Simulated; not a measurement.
# CH₃AsNa radical: an energy map over two coordinates

Aim: map the energy of CH3AsNa, SMILES [Na][CH][AsH2], spin multiplicity 2 over two coordinates, and find its wells, ridges and stiffness.

Method: UHF-MP2, frozen core/def2-TZVP; program: unnamed code.

## Step 1: Where the work starts

SMILES `[Na][CH][AsH2]`, 6 atoms, charge 0, spin multiplicity 2.

Atoms are counted from 1 here; the program's logs count them from 0.

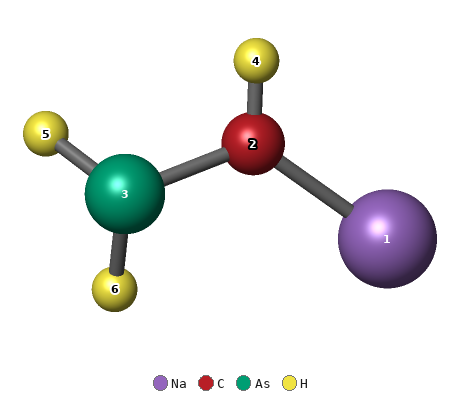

As it starts; sodium purple, carbon red, arsenic teal, hydrogen yellow; atoms are numbered from 1 in the order of the file.

As a file:

```xyz
6
charge 0, multiplicity 2
Na   -1.87034   -1.73212    1.05144
C    -0.10003   -0.86688   -0.05712
As    0.74599    0.81234    0.30679
H     0.56366   -1.44182   -0.74435
H     0.82454    1.49523   -1.09510
H    -0.49463    1.65155    0.70654
```

This geometry comes from a loose relaxation at PBE in a small basis, which is not shown.

## Step 2: Relaxing the molecule

The input, input.yaml:

```yaml
crystal:
  periodic: [false, false, false]
  atoms:
    - { symbol: Na, position_ang: [-1.870335, -1.732121, 1.05144] }
    - { symbol: C, position_ang: [-0.100025, -0.866876, -0.057117] }
    - { symbol: As, position_ang: [0.74599, 0.812341, 0.306795] }
    - { symbol: H, position_ang: [0.563662, -1.441825, -0.744354] }
    - { symbol: H, position_ang: [0.824543, 1.495234, -1.095103] }
    - { symbol: H, position_ang: [-0.494635, 1.651548, 0.706539] }
magnetization:
  spin_polarized: true
  initial_magnetization: 1
basis:
  gaussian: { orbitals: def2-TZVP }
hamiltonian:
  xc: hf
output:
  forces: true
correlation:
  method: mp2
scf:
  omitted_lower_state_checks: [cluster_reference]
relax:
  f_tol: 0.003
  max_steps: 120
```

Launch:

```sh
$ dft run input.yaml --threads 1 --pin off --max-ram 2560MiB --backend cpu --events-out ev --progress --plain --runs-dir out
```

The log of the run:

```text
Warning: RAYON_NUM_THREADS=1 ignored (pool sized by the plan → 1); use --threads N
The last accepted step is kept in <dir> (removed where the run ends without a failure and the disk answers)
Engine: dft, aarch64-unknown-linux-gnu
Functional definition: HF
  exchange = exact_x
  correlation = 0
these checks for a lower state are left out or cut short: cluster_reference
1030 factors; integrals over basis functions are off by at most 3.2e-4 eV
mean field evaluation 1: about -66272.0545 eV, gradient 2.3e1 eV
mean field evaluation 2: about -66272.0554 eV, gradient 2.3e1 eV
mean field evaluation 4: about -66275.6350 eV, gradient 2.8e0 eV
mean field evaluation 8: about -66275.8483 eV, gradient 1.9e-1 eV
mean field evaluation 16: about -66274.8151 eV, gradient 4.9e0 eV
mean field -66275.85064158 eV, -2435.5925876932 hartree, gradient 6.9e-6 eV, S^2 0.773285; 1 other end points of the search recorded, 0 dependent functions left out
11 core orbitals not correlated: weight in the atoms' cores, before any rotation towards them, 1.000 or more for the frozen orbitals, at most 0.000 for the correlated occupied ones
reference -66275.85064158 eV, -2435.5925876932 hartree; 16, 15 occupied and 102, 103 virtual orbitals, 1030 factors
second order -15.91510815 eV of doubles, -0.00000000 eV of singles
the calculation of the forces begins
relax step   1: F+E_penalty+E_count = -66291.76574974 eV  Δ(F+E_penalty+E_count) = +0.000e0 eV  max|allowed force component| = 5.533e-1 eV/Å  Δτ_max = 0.0000 Å  (74 SCF iters, accepted)
these checks for a lower state are left out or cut short: starts, cluster_reference, orbital_swaps, neighbouring_geometries, increment
1030 factors; integrals over basis functions are off by at most 3.6e-4 eV
mean field -66275.87230809 eV, -2435.5933839227 hartree, gradient 1.8e-6 eV, S^2 0.772268; 0 other end points of the search recorded, 0 dependent functions left out
11 core orbitals not correlated: weight in the atoms' cores, before any rotation towards them, 1.000 or more for the frozen orbitals, at most 0.000 for the correlated occupied ones
reference -66275.87230809 eV, -2435.5933839227 hartree; 16, 15 occupied and 102, 103 virtual orbitals, 1030 factors
second order -15.92139343 eV of doubles, -0.00000000 eV of singles
the calculation of the forces begins
relax step   2: F+E_penalty+E_count = -66291.79370153 eV  Δ(F+E_penalty+E_count) = -2.795e-2 eV  max|allowed force component| = 1.340e-1 eV/Å  Δτ_max = 0.0426 Å  (41 SCF iters, accepted)
these checks for a lower state are left out or cut short: starts, cluster_reference, orbital_swaps, neighbouring_geometries, increment
1030 factors; integrals over basis functions are off by at most 3.7e-4 eV
mean field evaluation 32: about -66275.8753 eV, gradient 2.7e-2 eV
mean field -66275.87530966 eV, -2435.5934942281 hartree, gradient 2.7e-6 eV, S^2 0.772435; 0 other end points of the search recorded, 0 dependent functions left out
11 core orbitals not correlated: weight in the atoms' cores, before any rotation towards them, 1.000 or more for the frozen orbitals, at most 0.000 for the correlated occupied ones
reference -66275.87530966 eV, -2435.5934942281 hartree; 16, 15 occupied and 102, 103 virtual orbitals, 1030 factors
second order -15.91950684 eV of doubles, -0.00000000 eV of singles
the calculation of the forces begins
relax step   3: F+E_penalty+E_count = -66291.79481649 eV  Δ(F+E_penalty+E_count) = -1.115e-3 eV  max|allowed force component| = 5.156e-2 eV/Å  Δτ_max = 0.0143 Å  (40 SCF iters, accepted)
these checks for a lower state are left out or cut short: starts, cluster_reference, orbital_swaps, neighbouring_geometries, increment
1030 factors; integrals over basis functions are off by at most 3.7e-4 eV
mean field -66275.87549883 eV, -2435.5935011799 hartree, gradient 2.3e-6 eV, S^2 0.772331; 0 other end points of the search recorded, 0 dependent functions left out
11 core orbitals not correlated: weight in the atoms' cores, before any rotation towards them, 1.000 or more for the frozen orbitals, at most 0.000 for the correlated occupied ones
reference -66275.87549883 eV, -2435.5935011799 hartree; 16, 15 occupied and 102, 103 virtual orbitals, 1030 factors
second order -15.91958266 eV of doubles, -0.00000000 eV of singles
the calculation of the forces begins
relax step   4: F+E_penalty+E_count = -66291.79508149 eV  Δ(F+E_penalty+E_count) = -2.650e-4 eV  max|allowed force component| = 5.704e-3 eV/Å  Δτ_max = 0.0060 Å  (41 SCF iters, accepted)
these checks for a lower state are left out or cut short: starts, cluster_reference, orbital_swaps, neighbouring_geometries, increment
1030 factors; integrals over basis functions are off by at most 3.7e-4 eV
mean field -66275.87570814 eV, -2435.5935088722 hartree, gradient 2.3e-6 eV, S^2 0.772345; 0 other end points of the search recorded, 0 dependent functions left out
11 core orbitals not correlated: weight in the atoms' cores, before any rotation towards them, 1.000 or more for the frozen orbitals, at most 0.000 for the correlated occupied ones
reference -66275.87570814 eV, -2435.5935088722 hartree; 16, 15 occupied and 102, 103 virtual orbitals, 1030 factors
second order -15.91938926 eV of doubles, -0.00000000 eV of singles
the calculation of the forces begins
relax step   5: F+E_penalty+E_count = -66291.79509740 eV  Δ(F+E_penalty+E_count) = -1.591e-5 eV  max|allowed force component| = 4.985e-3 eV/Å  Δτ_max = 0.0041 Å  (41 SCF iters, accepted)
these checks for a lower state are left out or cut short: starts, cluster_reference, orbital_swaps, neighbouring_geometries, increment
1030 factors; integrals over basis functions are off by at most 3.7e-4 eV
mean field -66275.87568471 eV, -2435.5935080110 hartree, gradient 1.5e-6 eV, S^2 0.772337; 0 other end points of the search recorded, 0 dependent functions left out
11 core orbitals not correlated: weight in the atoms' cores, before any rotation towards them, 1.000 or more for the frozen orbitals, at most 0.000 for the correlated occupied ones
reference -66275.87568471 eV, -2435.5935080110 hartree; 16, 15 occupied and 102, 103 virtual orbitals, 1030 factors
second order -15.91942646 eV of doubles, -0.00000000 eV of singles
the calculation of the forces begins
mean field evaluation 64: about -66275.8757 eV, gradient 1.5e-6 eV
relax step   6: F+E_penalty+E_count = -66291.79511117 eV  Δ(F+E_penalty+E_count) = -1.377e-5 eV  max|allowed force component| = 3.302e-3 eV/Å  Δτ_max = 0.0042 Å  (32 SCF iters, accepted)
these checks for a lower state are left out or cut short: starts, cluster_reference, orbital_swaps, neighbouring_geometries, increment
1030 factors; integrals over basis functions are off by at most 3.7e-4 eV
mean field -66275.87569049 eV, -2435.5935082234 hartree, gradient 1.6e-6 eV, S^2 0.772326; 0 other end points of the search recorded, 0 dependent functions left out
11 core orbitals not correlated: weight in the atoms' cores, before any rotation towards them, 1.000 or more for the frozen orbitals, at most 0.000 for the correlated occupied ones
reference -66275.87569049 eV, -2435.5935082234 hartree; 16, 15 occupied and 102, 103 virtual orbitals, 1030 factors
second order -15.91942796 eV of doubles, -0.00000000 eV of singles
the calculation of the forces begins
relax step   7: F+E_penalty+E_count = -66291.79511845 eV  Δ(F+E_penalty+E_count) = -7.280e-6 eV  max|allowed force component| = 7.017e-4 eV/Å  Δτ_max = 0.0039 Å  (33 SCF iters, accepted)
these checks for a lower state are left out or cut short: cluster_reference
1030 factors; integrals over basis functions are off by at most 3.7e-4 eV
mean field -66275.87569049 eV, -2435.5935082234 hartree, gradient 1.6e-6 eV, S^2 0.772326; 2 other end points of the search recorded, 0 dependent functions left out
11 core orbitals not correlated: weight in the atoms' cores, before any rotation towards them, 1.000 or more for the frozen orbitals, at most 0.000 for the correlated occupied ones
reference -66275.87569049 eV, -2435.5935082234 hartree; 16, 15 occupied and 102, 103 virtual orbitals, 1030 factors
second order -15.91942796 eV of doubles, -0.00000000 eV of singles
the calculation of the forces begins
Total energy: -66291.79511845 eV, -2436.1785364103 hartree
Atom 0 at    -1.865232    -1.704861     1.045267 Å, force    -0.000344     0.000289     0.000043 eV/Å
Atom 1 at    -0.090148    -0.871064    -0.051801 Å, force     0.000126    -0.000689    -0.000533 eV/Å
Atom 2 at     0.735240     0.815213     0.300318 Å, force     0.000702     0.000505     0.000667 eV/Å
Atom 3 at     0.567573    -1.406615    -0.748247 Å, force     0.000114     0.000285     0.000120 eV/Å
Atom 4 at     0.807345     1.461495    -1.076098 Å, force    -0.000455    -0.000194    -0.000403 eV/Å
Atom 5 at    -0.485577     1.624133     0.698762 Å, force    -0.000142    -0.000195     0.000105 eV/Å
Dipole moment:    -1.294324    -0.822534     0.570720 e Å
Checks for a lower state left out: cluster_reference
```

Run time: 3.6 min. Hardware: 1 thread of Arm Neoverse N1, shared host; peak memory 0.45 GiB.

Relaxation path:

| step | energy from step 1 (eV) | largest force component (eV/Å) |
| --- | --- | --- |
| 1 | 0.0000 | 0.5533 |
| 2 | -0.0280 | 0.1340 |
| 3 | -0.0291 | 0.0516 |
| 4 | -0.0293 | 0.0057 |
| 5 | -0.0293 | 0.0050 |
| 6 | -0.0294 | 0.0033 |
| 7 | -0.0294 | 0.0007 |

Distances of close pairs at the start and the end, largest changes first:

| bond | before (Å) | after (Å) | change (Å) |
| --- | --- | --- | --- |
| As3–H5 | 1.561 | 1.522 | -0.039 |
| As3–H6 | 1.550 | 1.518 | -0.033 |
| C2–H4 | 1.115 | 1.097 | -0.018 |
| Na1–C2 | 2.261 | 2.247 | -0.014 |
| C2–As3 | 1.915 | 1.910 | -0.005 |

## Step 3: The grid

The axes are (1) umbrella angle at C2 (between each of its bonds and their common axis; 90 is planar): 9 values from 66 to 114 °; (2) change of the bonds C2–Na1, C2–As3, C2–H4, all alike: 9 values from −0.193 to 0.298 Å.

Nothing else is relaxed (all other coordinates rigid). Energies count from the relaxed molecule at the same level. Points are written as (first, second).

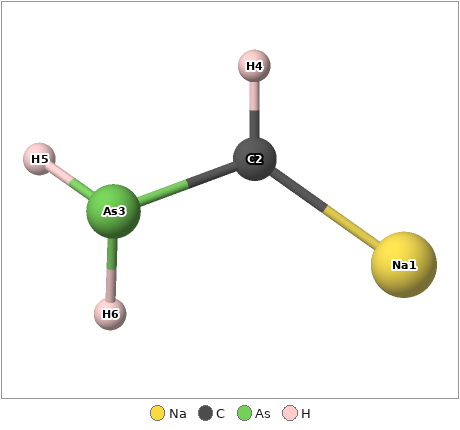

The geometry at (96°, 0.114 Å).

Of the runs on the grid, 3 are shown in the steps below; the others differ only in the two coordinates.

(Continued in part 2 of 2.)
